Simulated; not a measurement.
# LiH (001) on SrIrO3(001): work function and capacitance, part 3 of 8

Aim: how a film of LiH (001) changes the work function of SrIrO3(001), and how thick it looks to a field.

Plane-wave DFT, LDA, built-in PAW (the session's first sound run).

So far, work function, upper face (eV): step 2 (the bare metal) 5.35; step 3 (19 atoms, units 1) 4.48.

### 5. Atoms held, 19 atoms, units 1, field -0.1 V/Å

File input.yaml:

```yaml
crystal:
  lattice:
    - [4.0800000039, 0.0, 0.0]
    - [0.0, 4.0800000039, 0.0]
    - [0.0, 0.0, 29.6224718662]
  atoms:
    - { symbol: Sr, position: [0.0, 0.0, 0.303823396] }
    - { symbol: O, position: [0.5, 0.5, 0.303823396] }
    - { symbol: Ir, position: [0.5, 0.5, 0.3687907755] }
    - { symbol: O, position: [0.0, 0.5, 0.3687907755] }
    - { symbol: O, position: [0.5, 0.0, 0.3687907755] }
    - { symbol: Sr, position: [0.0, 0.0, 0.4344930688] }
    - { symbol: O, position: [0.5, 0.5, 0.432893758] }
    - { symbol: Ir, position: [0.5, 0.5, 0.4963525082] }
    - { symbol: O, position: [0.0, 0.5, 0.4924170447] }
    - { symbol: O, position: [0.5, 0.0, 0.4924170447] }
    - { symbol: Sr, position: [0.0, 0.0, 0.5654988354] }
    - { symbol: O, position: [0.5, 0.5, 0.5592901481] }
    - { symbol: Ir, position: [0.5, 0.5, 0.6280233694] }
    - { symbol: O, position: [0.0, 0.5, 0.6172714901] }
    - { symbol: O, position: [0.5, 0.0, 0.6172714901] }
    - { symbol: Li, position: [0.5, 0.0, 0.6818706094] }
    - { symbol: Li, position: [0.0, 0.5, 0.6818706094] }
    - { symbol: H, position: [0.5, 0.5, 0.6823490689] }
    - { symbol: H, position: [0.0, 0.0, 0.6994858014] }
kpoints:
  mp_grid: { grid: [8, 8, 1] }
hamiltonian:
  xc: lda
scf:
  occupations: { method: fermi_dirac, width: 0.1 }
  convergence: { dr2_threshold: 1.0e-10 }
efield:
  axis: 3
  dipole_correction: true
  ramp_position: 0.9513
  ramp_width: 0.0606
  amplitude: -0.1
output:
  write_potential: true
  write_density: true
  volumetric_format: npy
```

Started as:

```
dft run input.yaml --threads 4 --pin off --max-ram 12288MiB --backend cpu --events-out ev --progress --plain --runs-dir out
```

Numbers of over 12 decimals in the logs are rounded to 6 here.

Log:

```text
[...]
Crystal: 19 atoms, lattice volume = 493.108 Å³
Basis set: ecut = 420 eV, 9643 PW (Γ)
Bands: 91, of which v1, the nominal top of the filled ones, is band 72 counted from 1 (71 counted from 0)
Symmetry: 8 space group operations
[...]
k-points: 15 of 64
[...]
SCF iter   1: F=—  HF=-50771.488864 eV  |F-HF|=—  |Δ(HF+E_count)|=         —  Δρ=9.92e-2  dr2=6.91e1  ethr=3.10e-3  p=-0.135 e·Å  D=-4.94e-2 V/Å  ΔV_dip=1.46 eV  dr2_dipole=7.60e0  V_vac-E_F(+/−)=7.00/8.27 eV  ⟨swp⟩=10.3  Hψ=7384  notcnv=0  defer=54
[...]
SCF iter  24: F=-50757.389279 eV  HF=-50757.389279 eV  |F-HF|=2.11e-10  |Δ(HF+E_count)|=  9.46e-11  Δρ=1.01e-7  dr2=7.71e-11  ethr=1.00e-12  p=-0.388 e·Å  D=-1.43e-1 V/Å  ΔV_dip=4.22 eV  dr2_dipole=1.47e-12  V_vac-E_F(+/−)=3.76/2.26 eV  ⟨swp⟩=20.1  Hψ=7470  notcnv=0
SCF 1 converged in 24 iterations: F = -50757.389279 eV  dr2 = 7.71e-11
[...]
SCF converged after 24 iterations
Free energy (F): -50757.389279 eV
[...]
Internal energy: -50757.001202 eV  (E = F + TS)
E sigma→0 (E₀):  -50757.195241 eV
Entropy (-TS):   -0.388077 eV (-20.425 meV/atom)
Fermi energy:    3.257170 eV
Dipole field:    D = -0.142542 V/Å  (p = -0.388439 e·Å, saw-weighted, corrected)
Work function:   not extracted (applied field tilts the vacuum); planar V_es + V_field profile in the machine report
[...]
--- Band table (eV; the first three rows and the last of 15) ---
  k-point 0: bands = [... 68 lower, 1.6444, 2.1798, 2.1798, 2.6062, 2.6189, 3.2408, 3.2408, 3.2654, ... 15 higher]
  k-point 1: bands = [... 68 lower, 1.6430, 2.1059, 2.1681, 3.0630, 3.1002, 3.2314, 3.2565, 3.6608, ... 15 higher]
  k-point 2: bands = [... 68 lower, 2.1280, 2.2614, 2.2992, 3.1688, 3.2113, 3.3553, 3.5385, 3.9216, ... 15 higher]
  k-point 14: bands = [... 68 lower, 3.3773, 3.5638, 3.6890, 3.6890, 3.7416, 5.3611, 6.3406, 6.3406, ... 15 higher]
```

It took 60 s on 4 threads of Arm Neoverse V1, shared host; peak memory 1.6 GiB.

This step gave:

```
energy at zero smearing : -50757.1952 eV
dipole along the normal : -0.3884 e·Å
```

The dipole is -0.388 e·Å.

### 6. Relaxing in the field, 19 atoms, units 1, field 0.1 V/Å

Now the atoms may follow the field. A weak field makes forces of meV/Å to tens of meV/Å, so the force tolerance is set well below the usual one.

input.yaml, as its differences from that of step 5:

```diff
@@ -37,3 +37,7 @@
   ramp_width: 0.0606
-  amplitude: -0.1
+  amplitude: 0.1
+relax:
+  f_tol: 0.001
+  max_steps: 60
+  constraints: [{ sites: [0, 1, 2, 3, 4] }]
 output:
```

Log:

```text
[...]
Crystal: 19 atoms, lattice volume = 493.108 Å³
Basis set: ecut = 420 eV, 9643 PW (Γ)
Bands: 91, of which v1, the nominal top of the filled ones, is band 72 counted from 1 (71 counted from 0)
Symmetry: 8 space group operations
[...]
k-points: 15 of 64
[...]
SCF iter   1: F=—  HF=-50771.472953 eV  |F-HF|=—  |Δ(HF+E_count)|=         —  Δρ=9.92e-2  dr2=6.96e1  ethr=3.10e-3  p=0.134 e·Å  D=4.93e-2 V/Å  ΔV_dip=-1.46 eV  dr2_dipole=8.13e0  V_vac-E_F(+/−)=8.20/6.94 eV  ⟨swp⟩=10.4  Hψ=7451  notcnv=0  defer=54
[...]
SCF iter  24: F=-50757.339106 eV  HF=-50757.339106 eV  |F-HF|=5.09e-11  |Δ(HF+E_count)|=  1.96e-10  Δρ=8.92e-8  dr2=6.27e-11  ethr=1.00e-12  p=-0.107 e·Å  D=-3.94e-2 V/Å  ΔV_dip=1.17 eV  dr2_dipole=1.34e-13  V_vac-E_F(+/−)=5.13/1.25 eV  ⟨swp⟩=7.8  Hψ=7180  notcnv=0
SCF 1 converged in 24 iterations: F = -50757.339106 eV  dr2 = 6.27e-11
[...]
relax step   1: F+E_penalty+E_count = -50757.33910550 eV  Δ(F+E_penalty+E_count) = +0.000e0 eV  max|allowed force component| = 2.497e-2 eV/Å  Δτ_max = 0.0000 Å  (24 SCF iters, accepted)
[...]
SCF iter  12: F=-50757.338189 eV  HF=-50757.338189 eV  |F-HF|=3.64e-11  |Δ(HF+E_count)|=  1.67e-10  Δρ=8.52e-8  dr2=6.65e-11  ethr=1.00e-12  p=-0.095 e·Å  D=-3.50e-2 V/Å  ΔV_dip=1.04 eV  dr2_dipole=7.60e-14  V_vac-E_F(+/−)=5.00/1.25 eV  ⟨swp⟩=7.2  Hψ=7082  notcnv=0
SCF 2 converged in 12 iterations: F = -50757.338189 eV  dr2 = 6.65e-11
relax step   2: F+E_penalty+E_count = -50757.33818941 eV  Δ(F+E_penalty+E_count) = +9.161e-4 eV  max|allowed force component| = 6.277e-2 eV/Å  Δτ_max = 0.0434 Å  (12 SCF iters, rejected (line search))
SCF iter   1: F=—  HF=-50757.339685 eV  |F-HF|=—  |Δ(HF+E_count)|=         —  Δρ=4.24e-4  dr2=1.74e-3  ethr=1.51e-5  p=-0.095 e·Å  D=-3.50e-2 V/Å  ΔV_dip=1.04 eV  dr2_dipole=3.36e-4  V_vac-E_F(+/−)=5.00/1.25 eV  ⟨swp⟩=4.0  Hψ=2331  notcnv=0  defer=104
[...]
SCF iter  11: F=-50757.339289 eV  HF=-50757.339289 eV  |F-HF|=7.28e-12  |Δ(HF+E_count)|=  1.89e-10  Δρ=9.97e-8  dr2=8.96e-11  ethr=1.00e-12  p=-0.104 e·Å  D=-3.81e-2 V/Å  ΔV_dip=1.13 eV  dr2_dipole=3.60e-12  V_vac-E_F(+/−)=5.09/1.25 eV  ⟨swp⟩=8.0  Hψ=7873  notcnv=0
SCF 3 converged in 11 iterations: F = -50757.339289 eV  dr2 = 8.96e-11
relax step   3: F+E_penalty+E_count = -50757.33928932 eV  Δ(F+E_penalty+E_count) = -1.838e-4 eV  max|allowed force component| = 6.542e-3 eV/Å  Δτ_max = 0.0104 Å  (11 SCF iters, accepted)
[...]
relax step   4: F+E_penalty+E_count = -50757.33929923 eV  Δ(F+E_penalty+E_count) = -9.908e-6 eV  max|allowed force component| = 2.336e-3 eV/Å  Δτ_max = 0.0007 Å  (10 SCF iters, accepted)
[...]
relax step   5: F+E_penalty+E_count = -50757.33930015 eV  Δ(F+E_penalty+E_count) = -9.236e-7 eV  max|allowed force component| = 2.100e-3 eV/Å  Δτ_max = 0.0008 Å  (10 SCF iters, accepted)
SCF iter   1: F=—  HF=-50757.339152 eV  |F-HF|=—  |Δ(HF+E_count)|=         —  Δρ=2.89e-5  dr2=3.62e-6  ethr=5.22e-8  p=-0.103 e·Å  D=-3.79e-2 V/Å  ΔV_dip=1.12 eV  dr2_dipole=1.82e-7  V_vac-E_F(+/−)=5.09/1.25 eV  ⟨swp⟩=2.3  Hψ=2076  notcnv=0  defer=104
[...]
SCF iter   9: F=-50757.339301 eV  HF=-50757.339301 eV  |F-HF|=1.31e-10  |Δ(HF+E_count)|=  2.69e-10  Δρ=6.93e-8  dr2=3.30e-11  ethr=1.00e-12  p=-0.103 e·Å  D=-3.79e-2 V/Å  ΔV_dip=1.12 eV  dr2_dipole=7.64e-16  V_vac-E_F(+/−)=5.09/1.25 eV  ⟨swp⟩=7.6  Hψ=7211  notcnv=0
SCF 6 converged in 9 iterations: F = -50757.339301 eV  dr2 = 3.30e-11
relax step   6: F+E_penalty+E_count = -50757.33930068 eV  Δ(F+E_penalty+E_count) = -5.320e-7 eV  max|allowed force component| = 8.533e-4 eV/Å  Δτ_max = 0.0003 Å  (9 SCF iters, accepted)
[...]
SCF converged after 9 iterations
Free energy (F): -50757.339301 eV
[...]
Internal energy: -50756.945679 eV  (E = F + TS)
E sigma→0 (E₀):  -50757.142490 eV
Entropy (-TS):   -0.393621 eV (-20.717 meV/atom)
Fermi energy:    3.172537 eV
Dipole field:    D = -0.037946 V/Å  (p = -0.103406 e·Å, saw-weighted, corrected)
Work function:   not extracted (applied field tilts the vacuum); planar V_es + V_field profile in the machine report
[...]
--- Forces (eV/Å), atoms counted from 1 ---
  atom   1  Sr     0.00000000     0.00000000     2.20790041
  atom   2  O     -0.00000000     0.00000000    -0.99078961
  atom   3  Ir    -0.00000000     0.00000000    -0.17917007
  atom   4  O     -0.00000000     0.00000000    -0.51914678
  atom   5  O     -0.00000000    -0.00000000    -0.51914678
  atom   6  Sr    -0.00000000     0.00000000    -0.00001584
  atom   7  O     -0.00000000     0.00000000    -0.00041141
  atom   8  Ir     0.00000000     0.00000000     0.00029610
  atom   9  O     -0.00000000    -0.00000000    -0.00000968
  atom  10  O      0.00000000     0.00000000    -0.00000968
  atom  11  Sr    -0.00000000    -0.00000000    -0.00018621
  atom  12  O     -0.00000000    -0.00000000    -0.00004854
  atom  13  Ir    -0.00000000     0.00000000    -0.00085326
  atom  14  O     -0.00000000     0.00000000     0.00015987
  atom  15  O      0.00000000    -0.00000000     0.00015987
  atom  16  Li     0.00000000     0.00000000    -0.00000462
  atom  17  Li    -0.00000000     0.00000000    -0.00000462
  atom  18  H      0.00000000     0.00000000     0.00059893
  atom  19  H     -0.00000000     0.00000000    -0.00002292
  max |Σ_I F_I| component: 7.05e-4 eV/Å
--- Band table (eV; the first three rows and the last of 15) ---
  k-point 0: bands = [... 68 lower, 1.6572, 2.1002, 2.1002, 2.5216, 2.5334, 3.1578, 3.1578, 3.1884, ... 15 higher]
  k-point 1: bands = [... 68 lower, 1.6457, 2.0297, 2.0885, 2.9760, 3.0154, 3.1483, 3.1716, 3.4207, ... 15 higher]
  k-point 2: bands = [... 68 lower, 2.0484, 2.1828, 2.2193, 3.0830, 3.1282, 3.2701, 3.4531, 3.8422, ... 15 higher]
  k-point 14: bands = [... 68 lower, 3.2930, 3.4802, 3.6048, 3.6048, 3.6630, 5.2976, 6.2289, 6.2289, ... 15 higher]
--- Relaxed structure (6 steps of the walk, 5 accepted, 0 SCFs on fresh bases) ---
  F+E_penalty+E_count = -50757.33930068 eV   max|allowed force component| = 8.533e-4 eV/Å
  atoms:
    - { symbol: Sr, position: [0.0, 0.0, 0.303823] }
    - { symbol: O, position: [0.500000, 0.500000, 0.303823] }
    - { symbol: Ir, position: [0.500000, 0.500000, 0.368791] }
    - { symbol: O, position: [0.0, 0.500000, 0.368791] }
    - { symbol: O, position: [0.500000, 0.0, 0.368791] }
    - { symbol: Sr, position: [0, 0.0, 0.434485] }
    - { symbol: O, position: [0.500000, 0.500000, 0.432894] }
    - { symbol: Ir, position: [0.500000, 0.500000, 0.496349] }
    - { symbol: O, position: [0, 0.500000, 0.492394] }
    - { symbol: O, position: [0.500000, 0.0, 0.492394] }
    - { symbol: Sr, position: [0, 0.0, 0.565564] }
    - { symbol: O, position: [0.500000, 0.500000, 0.559279] }
    - { symbol: Ir, position: [0.500000, 0.500000, 0.628026] }
    - { symbol: O, position: [0, 0.500000, 0.617287] }
    - { symbol: O, position: [0.500000, 0.0, 0.617287] }
    - { symbol: Li, position: [0.500000, 0.0, 0.681976] }
    - { symbol: Li, position: [1.4839060707976194e-19, 0.500000, 0.681976] }
    - { symbol: H, position: [0.500000, 0.500000, 0.682337] }
    - { symbol: H, position: [-4.501385369946226e-19, 0, 0.699167] }
```

Elapsed: 2.5 min, on 4 threads; peak memory 1.4 GiB.

Relaxation path:

| step | energy less that of the first step (eV) | largest force component (eV/Å) |
| --- | --- | --- |
| 1 | 0.0000 | 0.0250 |
| 2 | 0.0009 | 0.0628 |
| 3 | -0.0002 | 0.0065 |
| 4 | -0.0002 | 0.0023 |
| 5 | -0.0002 | 0.0021 |
| 6 | -0.0002 | 0.0009 |

Relaxation step 2 was tried and not accepted.

The run keeps the 8 symmetry operations that it works with, so distortions that break them were not tested.

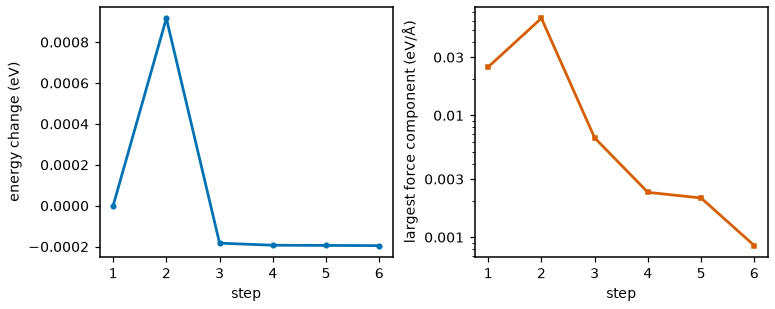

Energy and largest force along the relaxation.

The relaxed structure:

```cif
data_structure
_symmetry_space_group_name_H-M 'P 1'
_symmetry_Int_Tables_number 1
_cell_length_a 4.0800
_cell_length_b 4.0800
_cell_length_c 29.6225
_cell_angle_alpha 90.000
_cell_angle_beta 90.000
_cell_angle_gamma 90.000
_cell_volume 493.11
loop_
_atom_site_label
_atom_site_type_symbol
_atom_site_fract_x
_atom_site_fract_y
_atom_site_fract_z
_atom_site_occupancy
Sr1 Sr 0.00000 0.00000 0.30382 1
O2 O 0.50000 0.50000 0.30382 1
Ir3 Ir 0.50000 0.50000 0.36879 1
O4 O 0.00000 0.50000 0.36879 1
O5 O 0.50000 0.00000 0.36879 1
Sr6 Sr 0.00000 0.00000 0.43449 1
O7 O 0.50000 0.50000 0.43289 1
Ir8 Ir 0.50000 0.50000 0.49635 1
O9 O 0.00000 0.50000 0.49239 1
O10 O 0.50000 0.00000 0.49239 1
Sr11 Sr 0.00000 0.00000 0.56556 1
O12 O 0.50000 0.50000 0.55928 1
Ir13 Ir 0.50000 0.50000 0.62803 1
O14 O 0.00000 0.50000 0.61729 1
O15 O 0.50000 0.00000 0.61729 1
Li16 Li 0.50000 0.00000 0.68198 1
Li17 Li 0.00000 0.50000 0.68198 1
H18 H 0.50000 0.50000 0.68234 1
H19 H 0.00000 0.00000 0.69917 1
```

Numbers from this step:

```yaml
energy_at_zero_smearing: -50757.1425 eV
dipole_along_the_normal: -0.1034 e·Å
```

The relaxation took 6 steps and lowered the energy by 2.0e-4 eV; the largest force on the free atoms ends at 8.5e-4 eV/Å.

The dipole is -0.103 e·Å.

(Continued in part 4 of 8.)

[Logs are printed without paths, hosts, clocks, repeated set-up lines and the standing remarks that a program may print on its own settings, such as how far it seeks lower states.]

[Hosts, paths, dates, database ids (printed as entryN), source tags and the programs' standing remarks are cut or masked in the printed files.]

[Maps of the electrostatic potential energy from the program leave out the sawtooth potential of an applied field or a dipole correction, so their vacuum need not be flat; planar profiles and work functions include it.]
